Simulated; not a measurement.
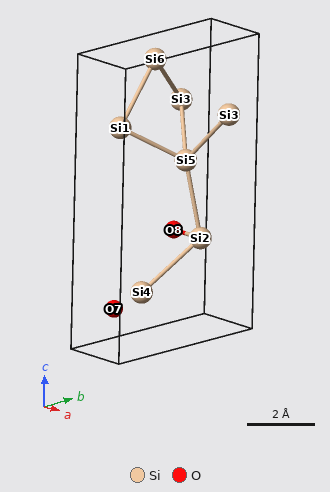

**Figure 1.** The structure (ball-and-stick view of the cell of the calculation, seen slightly off an axis; atoms are numbered from 1 in the order of the input).

Single-point calculation of Si3O

- system: Si3O (8 atoms in the cell)
- method: DFT PBE, scalar-relativistic, plane waves, PAW, spin-polarised

The structure was made by swapping elements on the sites of another compound; it need not be a known phase. It belongs to a series of runs on one base structure; here: the structure that the rattled Cu3Au (L1_2) type (Pm-3m, No. 221) fell into. Figures and captions count atoms from 1; the log counts them from 0 in places.

Log
```
Engine: dft, x86_64-unknown-linux-gnu
Pseudopotentials: kind: paw
Pseudopotential: Si, paw, valence charge 4, recommended cutoff 420 eV (normal), Si.paw
Pseudopotential: O, paw, valence charge 6, recommended cutoff 420 eV (normal), O.paw
Functional definition: PBE
  parameter kappa = 0.804
  parameter beta = 0.06672455060314922
  exchange = pbe_x(kappa = kappa, mu = beta*pi^2/3)
  correlation = pbe_c(beta = beta)
Crystal: 8 atoms, lattice volume = 136.798 Å³
Basis set: ecut = 420 eV, 2663 PW (Γ), exchange–correlation on 48×60×128 points (8 copies of the dense FFT grid, shifted against one another)
Bands: 27, of which v1, the nominal top of the filled ones, is band 18 counted from 1 (17 counted from 0)
Symmetry: 1 space group operations
Space group: P1 (ITA 1), of the structure as read, at distance tolerance 5.2e-5 Å
Magnetic group: BNS 1.1 (UNI 1), of the structure as read, at distance tolerance 5.2e-5 Å
k-points: 28 of 48 (time reversal used)
Non-local potential: Si, projectors of the file, l = 0: 2, l = 1: 2, l = 2: 2
Non-local potential: O, projectors of the file, l = 0: 2, l = 1: 2, l = 2: 1
PAW form: soft (Blöchl's): semilocal exchange-correlation on the pseudo side does not see the compensation charge
PAW one-centre angular grid: Si, 110 points (default); XC on 64 Gauss nodes
PAW one-centre angular grid: O, 110 points (default); XC on 64 Gauss nodes
Initial density: superposition of atomic densities (chi_scale 0.1, normalization cell, long waves of neutral atoms (reshape's long-wave potential 2.24 eV rms, cloud 1.77 Å wide))
Starting moments: Σ|m| = 2 μB on 2 of 8 sites
Initial wavefunctions: pseudopotential atomic-orbital guess
Functional: x = pbe(κ = 0.804, μ = 0.2195149727645171), c = pbe(β = 0.06672455060314922)
SCF iter   1: F=—  HF=-4948.136161 eV  |F-HF|=—  |Δ(HF+E_count)|=         —  Δρ=4.47e-2 (↑4.47e-2 ↓2.78e-2)  dr2=6.59e0  dr2_m=1.01e0  M=0.154 μB ∫|m|=0.641 μB  β_m=0.30  ethr=3.10e-3  ⟨swp⟩=7.4  Hψ=8869  notcnv=0
preconditioner: auto → Kerker (q_TF=auto, 2.184 Å⁻¹)  [metal: Δε(μ)=0.015 eV  Ē_g=8.750 eV  σ=0.100 eV  W_gap=0.08  n_scr=20 (ndim 8)  ℏωp=18.2 eV  f_vac=0.000  D(μ)=2.59/eV (n_scr^D=14)]
spin=Collinear: Kerker preconditioning applied to the charge; magnetization (m = ρ↑ − ρ↓) channel mixes plain (no charge-response kernel on spin).
SCF iter   2: F=—  HF=-4947.920016 eV  |F-HF|=—  |Δ(HF+E_count)|=   2.16e-1  Δρ=2.88e-2 (↑2.88e-2 ↓2.63e-2)  dr2=2.90e0  dr2_m=6.19e-1  M=0.149 μB ∫|m|=0.470 μB  β_m=0.30  ethr=3.10e-3  ⟨swp⟩=2.2  Hψ=2452  notcnv=0  defer=85
SCF iter   3: F=—  HF=-4947.686143 eV  |F-HF|=—  |Δ(HF+E_count)|=   2.34e-1  Δρ=2.02e-2 (↑1.66e-2 ↓2.02e-2)  dr2=5.61e-1  dr2_m=3.52e-1  M=0.201 μB ∫|m|=0.394 μB  β_m=0.30  ethr=3.10e-3  ⟨swp⟩=2.8  Hψ=2276  notcnv=0  defer=85
SCF iter   4: F=—  HF=-4947.648133 eV  |F-HF|=—  |Δ(HF+E_count)|=   3.80e-2  Δρ=1.39e-2 (↑1.24e-2 ↓1.39e-2)  dr2=6.85e-2  dr2_m=2.08e-1  M=0.185 μB ∫|m|=0.336 μB  β_m=0.30  ethr=1.56e-3  ⟨swp⟩=2.6  Hψ=2764  notcnv=0  defer=164
SCF iter   5: F=—  HF=-4947.689400 eV  |F-HF|=—  |Δ(HF+E_count)|=   4.13e-2  Δρ=1.04e-2 (↑1.04e-2 ↓9.94e-3)  dr2=2.98e-2  dr2_m=1.25e-1  M=0.159 μB ∫|m|=0.280 μB  β_m=0.30  ethr=1.90e-4  ⟨swp⟩=1.9  Hψ=1858  notcnv=0  defer=164
SCF iter   6: F=—  HF=-4947.724085 eV  |F-HF|=—  |Δ(HF+E_count)|=   3.47e-2  Δρ=7.93e-3 (↑7.93e-3 ↓7.77e-3)  dr2=7.91e-3  dr2_m=7.64e-2  M=0.132 μB ∫|m|=0.233 μB  β_m=0.30  ethr=8.28e-5  ⟨swp⟩=2.4  Hψ=2302  notcnv=0  defer=164
SCF iter   7: F=—  HF=-4947.740575 eV  |F-HF|=—  |Δ(HF+E_count)|=   1.65e-2  Δρ=6.35e-3 (↑5.93e-3 ↓6.35e-3)  dr2=3.02e-3  dr2_m=4.69e-2  M=0.114 μB ∫|m|=0.197 μB  β_m=0.30  ethr=2.20e-5  ⟨swp⟩=2.2  Hψ=2238  notcnv=0  defer=164
Mixer restart at iter 7: flushing history
spin-set hold released at iteration 7 (site moments contracting): the magnetisation degrees of freedom join the quasi-Newton model from the next iteration; the mixer history was flushed
SCF iter   8: F=—  HF=-4947.749872 eV  |F-HF|=—  |Δ(HF+E_count)|=   9.30e-3  Δρ=4.92e-3 (↑4.74e-3 ↓4.92e-3)  dr2=1.94e-3  dr2_m=2.90e-2  M=0.098 μB ∫|m|=0.166 μB  β_m=0.59  ethr=8.38e-6  ⟨swp⟩=2.1  Hψ=2250  notcnv=0  defer=164
SCF iter   9: F=—  HF=-4947.765908 eV  |F-HF|=—  |Δ(HF+E_count)|=   1.60e-2  Δρ=8.30e-4 (↑6.68e-4 ↓8.30e-4)  dr2=3.15e-4  dr2_m=6.69e-4  M=0.035 μB ∫|m|=0.050 μB  β_m=0.76  ethr=5.39e-6  ⟨swp⟩=3.4  Hψ=3107  notcnv=0  defer=164
SCF iter  10: F=—  HF=-4947.766732 eV  |F-HF|=—  |Δ(HF+E_count)|=   8.23e-4  Δρ=3.09e-4 (↑3.09e-4 ↓2.73e-4)  dr2=2.21e-4  dr2_m=6.89e-5  M=0.016 μB ∫|m|=0.021 μB  β_m=0.85  ethr=8.76e-7  ⟨swp⟩=2.0  Hψ=2445  notcnv=0  defer=163
SCF iter  11: F=—  HF=-4947.766889 eV  |F-HF|=—  |Δ(HF+E_count)|=   1.57e-4  Δρ=1.58e-4 (↑1.13e-4 ↓1.58e-4)  dr2=6.30e-5  dr2_m=1.22e-5  M=0.008 μB ∫|m|=0.010 μB  β_m=0.92  ethr=6.15e-7  ⟨swp⟩=2.0  Hψ=2365  notcnv=0  defer=163
SCF iter  12: F=—  HF=-4947.767003 eV  |F-HF|=—  |Δ(HF+E_count)|=   1.14e-4  Δρ=1.05e-4 (↑1.05e-4 ↓6.84e-5)  dr2=5.03e-5  dr2_m=1.16e-6  M=0.002 μB ∫|m|=0.003 μB  β_m=0.77  ethr=1.75e-7  ⟨swp⟩=2.0  Hψ=2402  notcnv=0  defer=163
SCF iter  13: F=—  HF=-4947.767004 eV  |F-HF|=—  |Δ(HF+E_count)|=   1.09e-6  Δρ=2.80e-5 (↑1.49e-5 ↓2.80e-5)  dr2=3.98e-6  dr2_m=2.87e-7  M=0.001 μB ∫|m|=0.001 μB  β_m=0.88  ethr=1.40e-7  ⟨swp⟩=2.2  Hψ=2225  notcnv=0  defer=163
SCF iter  14: F=—  HF=-4947.767007 eV  |F-HF|=—  |Δ(HF+E_count)|=   3.23e-6  Δρ=7.31e-6 (↑7.31e-6 ↓6.57e-6)  dr2=8.35e-7  dr2_m=2.32e-8  M=-0.000 μB ∫|m|=0.000 μB  β_m=0.94  ethr=1.11e-8  ⟨swp⟩=2.0  Hψ=2196  notcnv=0  defer=163
SCF iter  15: F=—  HF=-4947.767008 eV  |F-HF|=—  |Δ(HF+E_count)|=   5.26e-7  Δρ=5.31e-6 (↑3.53e-6 ↓5.31e-6)  dr2=1.68e-7  dr2_m=9.27e-9  M=-0.000 μB ∫|m|=0.000 μB  β_m=0.97  ethr=2.32e-9  ⟨swp⟩=2.1  Hψ=2104  notcnv=0  defer=163
iter 16 did not close the SCF: its close was put off for a magnetic moment that had not settled (scf_convergence_deferred on its scf_iter line)
SCF iter  16: F=-4947.767008 eV  HF=-4947.767008 eV  |F-HF|=1.94e-9  |Δ(HF+E_count)|=   4.87e-8  Δρ=7.32e-7 (↑6.99e-7 ↓7.32e-7)  dr2=7.94e-9  dr2_m=1.72e-10  M=-0.000 μB ∫|m|=0.000 μB  β_m=0.99  ethr=2.78e-10  ⟨swp⟩=12.3  Hψ=7571  notcnv=0
SCF iter  17: F=-4947.767008 eV  HF=-4947.767008 eV  |F-HF|=1.99e-10  |Δ(HF+E_count)|=   1.97e-9  Δρ=3.30e-7 (↑3.30e-7 ↓2.71e-7)  dr2=1.71e-9  dr2_m=3.47e-11  M=0.000 μB ∫|m|=0.000 μB  ethr=2.21e-11  ⟨swp⟩=1.7  Hψ=3991  notcnv=0
WARN: the starting moments were not kept: the SCF closed with an absolute magnetisation of 1.4e-5 μB, where they sum to 2 μB in size (2 sites). That is at most 0.1 of that sum. Measured as dr2_m measures the in/out step, that magnetisation stands 2.1e-11 eV from none, at or under the dr2_threshold of 1.0e-7 eV: it is no larger than a step whose dr2_m would equal this threshold. The system may hold no moment; this SCF shows only that its start led to no more than that. To try another start: raise the starting moments (crystal.atoms[].spin, magnetization.per_species, magnetization.initial_magnetization, or on a non-collinear deck that types none of these the spinor_matrix: blocks that start its atoms; where the total moment is fixed, keep their sum and leave initial_magnetization as it is; typed ones take the place of any that the run laid by itself, positive ones on a crystal's lanthanoids without a Hubbard term where scf.initial_density.shell_occupations: [] is typed) or, if the notice of its spin-set hold's release reads "site moments contracting" or "site moments show no strong build", lengthen the hold (scf.mixing.spin_hold: { on: { confirm: 4 } }). Each may lead to a state that holds a moment. A second SCF, from the converged charge density, with the starting moments and any scf.initial_density.shell_occupations laid on it anew, would have followed, and was not run: the deck does not ask for one (magnetization.retry_lost_moments is false, the default). To let it run, set magnetization.retry_lost_moments: true and run the deck again, where that key's refused combinations let it; where memory then withholds it, that run's warning says so.
SCF 1 converged in 17 iterations: F = -4947.767008 eV  dr2 = 1.71e-9
  greatest PAW one-centre occupation: 0.870 electrons in one spin orbital (limit 2), on the O atom at site 6 (counted from 0), in its partial waves of l = 0
```

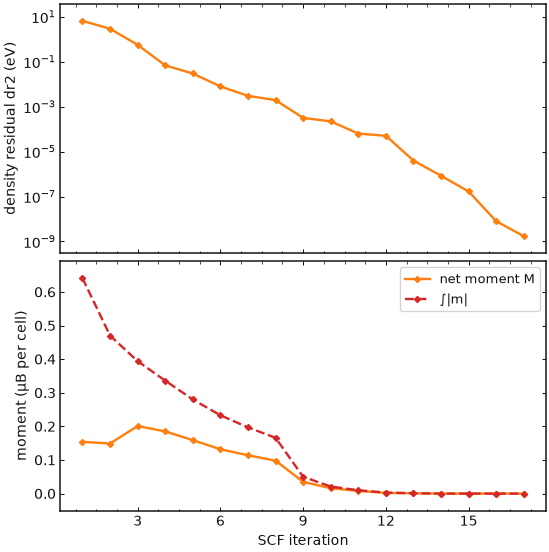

**Figure 2.** Convergence of the self-consistent field: density residual dr2 and magnetic moment against the SCF iteration. The residual falls at every step. The net moment goes from 0.2 to 0.0 μB per cell, and ∫|m| falls to zero.

```
SCF converged after 17 iterations
Magnetization: 0.0000 μB (18.0000 up, 18.0000 down)
Absolute magnetization: 0.0000 μB (∫|ρ↑−ρ↓|, with the PAW one-centre terms)
Spin contamination: 0.0000 ħ² per cell (⟨S²⟩ above its minimum at these occupations)
Per-site moments (μB) at R_I (Å): [(-6.268695002032544e-7, 0.9706823217785997), (1.0704760661276394e-7, 0.7270526551096459), (3.010642374715673e-7, 0.9816251491634769), (3.4544019400363246e-7, 0.7149662144166208), (-4.2130974708293685e-7, 0.9706823217785997), (-2.0439450662151313e-7, 0.7091658082852544), (-6.980004733001855e-7, 0.7091658082852544), (2.5028633355380682e-6, 0.7270526551096459)]
Free energy (F): -4947.767008 eV
Harris-Foulkes:  -4947.767008 eV  (|F-HF|=1.99e-10)
Internal energy: -4947.751555 eV  (E = F + TS)
E sigma→0 (E₀):  -4947.759281 eV
Entropy (-TS):   -0.015453 eV (-1.932 meV/atom)
Fermi energy:    6.320762 eV
--- Per-component energies (eV) ---
  E_band       = -22.411781
  E_kinetic    = 597.307159
  E_local      = -1354.384712  (includes V_loc(G=0)·N_el)
  E_nonlocal   = 248.328907
  E_hartree    = 520.412228
  E_xc         = -478.973158
  E_vxc        = -469.173758  (∫ρ·V_xc dr)
  E_paw        = -3391.600548  (= ΣΔE_a)
  E_vpaw       = -85.318667  (= ΣTr[D̂ρ^β])
  E_aug_tail   = 0.004958  (compensation charges beyond the density's cutoff)
  E_ewald      = -1088.846388
  E_smearing   = -0.015453  (= −TS)
  E_closure    = -0.000000  (closes the sum)
  Σ components = -4947.767008   (vs F -4947.767008, Δ=0.00e0)
--- Forces (eV/Å), atoms counted from 1 ---
  atom   1  Si     0.07976929    -0.04952953     0.00058133
  atom   2  Si     0.01131041    -0.00614598    -0.05503904
  atom   3  Si    -0.09506364     0.07618040     0.05799860
  atom   4  Si    -0.00085431     0.01781873     0.05902332
  atom   5  Si     0.09278297    -0.01941133    -0.25322970
  atom   6  Si    -0.06694229     0.02275750     0.25841496
  atom   7  O      0.01445356    -0.03600014    -0.07226623
  atom   8  O     -0.03546872    -0.00566429     0.00455360
  max |Σ_I F_I| component: 3.68e-5 eV/Å
--- Stress (GPa, compression-positive) ---
        0.181783       0.213729      -0.207035
        0.213728      -0.943718      -0.142368
       -0.207036      -0.142368       0.893476
  P = ⅓ Tr σ = 0.0438 GPa (0.438 kbar)
--- Band table (eV; the first three rows and the last of 56) ---
  k-point 0 ↑: bands = ["-14.7652", "-12.8974", "-6.2456", "-3.2227", "-1.5753", "-1.1703", "-0.7198", "-0.1452", "0.2721", "1.0619", "1.4474", "1.9657", "2.3686", "3.7037", "4.4712", "4.9791", "5.3455", "6.9088", "7.1597", "7.4003", "8.3234", "8.7738", "9.2639", "10.2025", "10.3548", "11.4571", "12.0771"]
  k-point 1 ↑: bands = ["-14.7650", "-12.8978", "-6.2438", "-3.1937", "-1.7569", "-1.0796", "-0.6877", "-0.1011", "0.3123", "1.2730", "1.5121", "1.6936", "2.1908", "3.5143", "4.3229", "5.3581", "5.7735", "6.9262", "7.1204", "7.6918", "7.8239", "8.7250", "9.1331", "10.2402", "10.9605", "11.0816", "11.5036"]
  k-point 2 ↑: bands = ["-14.7473", "-12.9024", "-5.8360", "-3.2275", "-2.0887", "-1.3534", "-1.0774", "-0.6990", "-0.0628", "0.7122", "1.9806", "2.1728", "3.3778", "3.9237", "4.3426", "4.7298", "5.3915", "6.2333", "7.5102", "8.1518", "8.4021", "9.1612", "9.6644", "10.3427", "10.5370", "11.0800", "11.5372"]
  k-point 27 ↓: bands = ["-14.4730", "-12.5310", "-4.7207", "-3.9510", "-2.7130", "-1.9085", "-1.7927", "-0.8862", "0.8411", "0.9407", "1.3086", "2.1123", "2.6488", "2.8311", "3.3236", "3.8417", "4.0163", "5.2857", "7.4974", "8.0036", "8.4670", "9.6761", "10.3075", "10.9179", "11.7852", "11.9446", "12.1844"]
--- Löwdin populations: 8 sites ---
  site symbol       q [e]    m [muB]
     0     Si      3.8829    -0.0000
     1     Si      3.2148     0.0000
     2     Si      4.0174     0.0000
     3     Si      3.4159     0.0000
     4     Si      3.9033    -0.0000
     5     Si      3.5942    -0.0000
     6      O      6.6770    -0.0000
     7      O      6.7520     0.0000
  spilling = 0.015066 (of n_electrons = 36.000000)
```

File populations.tsv
```
# site	symbol	l	j	q_up	q_dn
# orbitals = lowdin
# n_electrons = 36.000000
# spilling = 0.015066
0	Si	0_3S	-	0.646555	0.646555
0	Si	1_3P	-	1.294902	1.294903
1	Si	0_3S	-	0.531464	0.531464
1	Si	1_3P	-	1.075959	1.075958
2	Si	0_3S	-	0.592170	0.592170
2	Si	1_3P	-	1.416550	1.416550
3	Si	0_3S	-	0.624157	0.624157
3	Si	1_3P	-	1.083806	1.083803
4	Si	0_3S	-	0.666335	0.666335
4	Si	1_3P	-	1.285328	1.285329
5	Si	0_3S	-	0.632334	0.632334
5	Si	1_3P	-	1.164788	1.164790
6	O	0_2S	-	0.841638	0.841638
6	O	1_2P	-	2.496837	2.496837
7	O	0_2S	-	0.855015	0.855015
7	O	1_2P	-	2.520971	2.520968
```

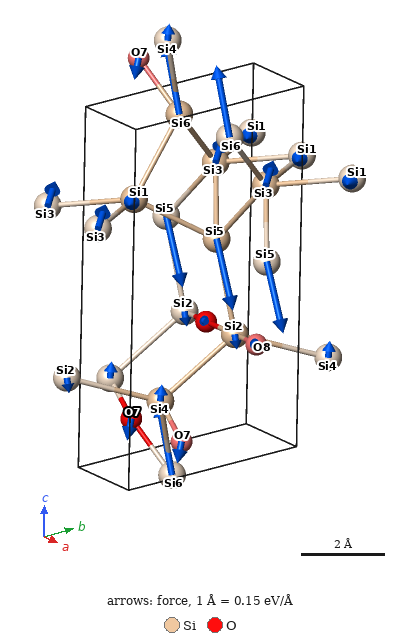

**Figure 3.** Forces on the atoms as blue arrows (ball-and-stick view of the cell of the calculation, seen slightly off an axis; neighbours outside the cell are drawn fainter; atoms are numbered from 1 in the order of the input). The largest act on Si5, Si6 (0.27 eV/Å); Si3 (0.13 eV/Å); Si1 (0.09 eV/Å); O7 (0.08 eV/Å). The geometry is not a stationary point of this energy.

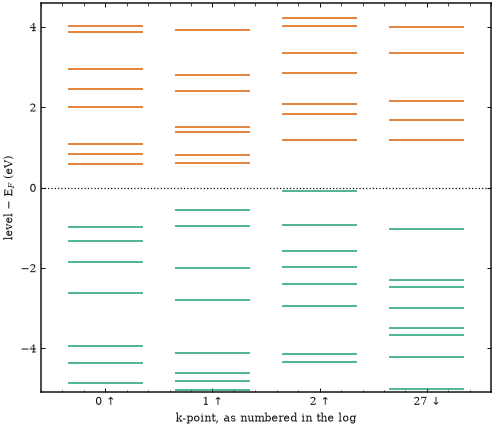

**Figure 4.** Kohn–Sham levels near the Fermi level (dotted) at the few k-points that the log prints; levels within 0.02 eV of each other stand side by side. The system is metallic on the full mesh.

This output came from the following input.

The input
```yaml
crystal:
  lattice:
    - [3.5339861266, 0.0, 0.0]
    - [0.1254596758, 4.3892503789, 0.0]
    - [0.5155086302, 1.7211371656, 8.8191061455]
  atoms:
    - { symbol: Si, position: [0.5185890786, 0.1436828906, 0.7591372193] }
    - { symbol: Si, position: [0.6162751395, 0.7334836876, 0.3193970841] }
    - { symbol: Si, position: [0.0328355538, 0.7751490606, 0.7543888347] }
    - { symbol: Si, position: [0.6612340166, 0.2825914931, 0.1916398797] }
    - { symbol: Si, position: [0.5675096327, 0.627629976, 0.5935328984] }
    - { symbol: Si, position: [0.3695310951, 0.4499388802, 0.9476558748] }
    - { symbol: O, position: [0.1157550923, 0.2761131336, 0.1088862306], spin: 1.0 }
    - { symbol: O, position: [0.1182703914, 0.7114108785, 0.325361978], spin: 1.0 }
basis:
  ecutwfc: 420
kpoints:
  mp_grid: { grid: [6, 4, 2] }
hamiltonian:
  xc: pbe
scf:
  occupations: { method: gaussian, width: 0.1 }
  lower_state_search: "off"
output:
  forces: true
  stress: true
  eigenvalues: true
  populations: true
magnetization:
  spin_polarized: true
```

Run as:
```bash
dft run input.yaml --threads 1 --pin off --max-ram 2560MiB --backend cpu --events-out ev --progress --plain --runs-dir out
```

Summary

| quantity | value |
| --- | --- |
| outcome | converged |
| space group (tolerance 0.01 Å) | P1 (1) |
| electrons treated | 36 |
| free energy | −4947.7670 eV |
| Fermi energy | 6.321 eV |
| gap on the k-point mesh | none (metallic) |
| net moment of the cell | 0.00 μB |
| integrated absolute moment | 0.00 μB |
| pressure | 0.04 GPa |
| largest force (length of the vector) | 0.270 eV/Å |
| hardware | 1 thread of Intel Xeon (Sapphire Rapids), 176 GiB of memory available, shared host |
| wall time | 24 s |
| peak memory | 0.47 GiB |

Notes

Warnings of the run: some starting moments were not kept.
